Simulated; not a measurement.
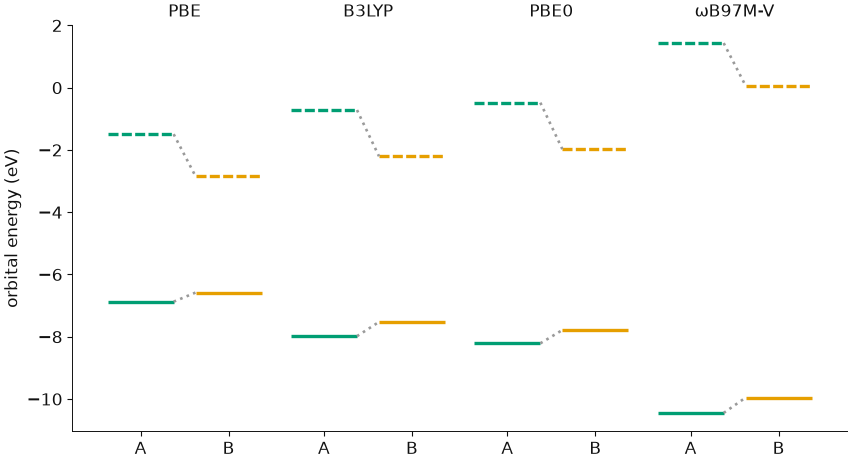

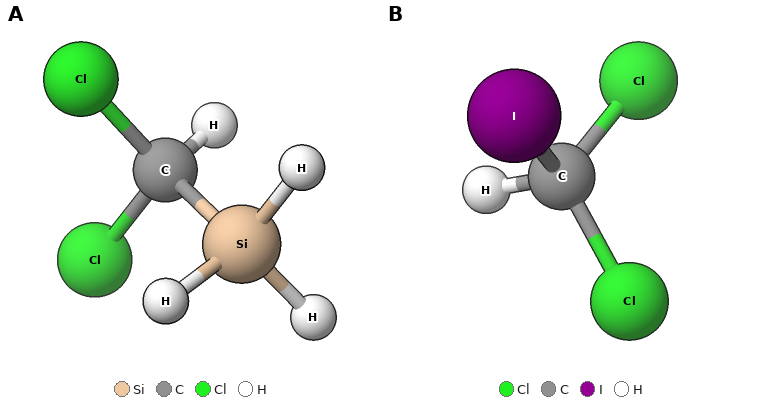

One change: A, CH₄Cl₂Si (SMILES [SiH3]C(Cl)Cl), becomes B, CHCl₂I (SMILES ClC(Cl)I). SiH₃ on C is replaced by I. HOMO (solid) and LUMO (dashed) computed in def2-TZVPP at PBE0-D4/def2-TZVP geometries, both minima by their frequencies, gas phase. Empty levels above zero depend strongly on the basis.

### What does the change do to HOMO and LUMO?

PBE: the HOMO rises by 0.29 eV, the LUMO falls by 1.36 eV, and the separation goes from 5.38 to 3.73 eV. B3LYP: the HOMO rises by 0.46 eV, the LUMO falls by 1.49 eV, and the separation goes from 7.26 to 5.32 eV. PBE0: the HOMO rises by 0.43 eV, the LUMO falls by 1.49 eV, and the separation goes from 7.73 to 5.81 eV. ωB97M-V: the HOMO rises by 0.49 eV, the LUMO falls by 1.37 eV, and the separation goes from 11.88 to 10.01 eV.

### Do the functionals agree on the effect?

They agree on the direction for both levels; the HOMO shift lies between 0.29 and 0.49 eV and the LUMO shift between −1.49 and −1.36 eV, while the separations themselves differ by up to 6.5 eV between functionals.

Known limits of this run: core potentials past krypton; spin-orbit coupling is left out, and with I it can shift these values.
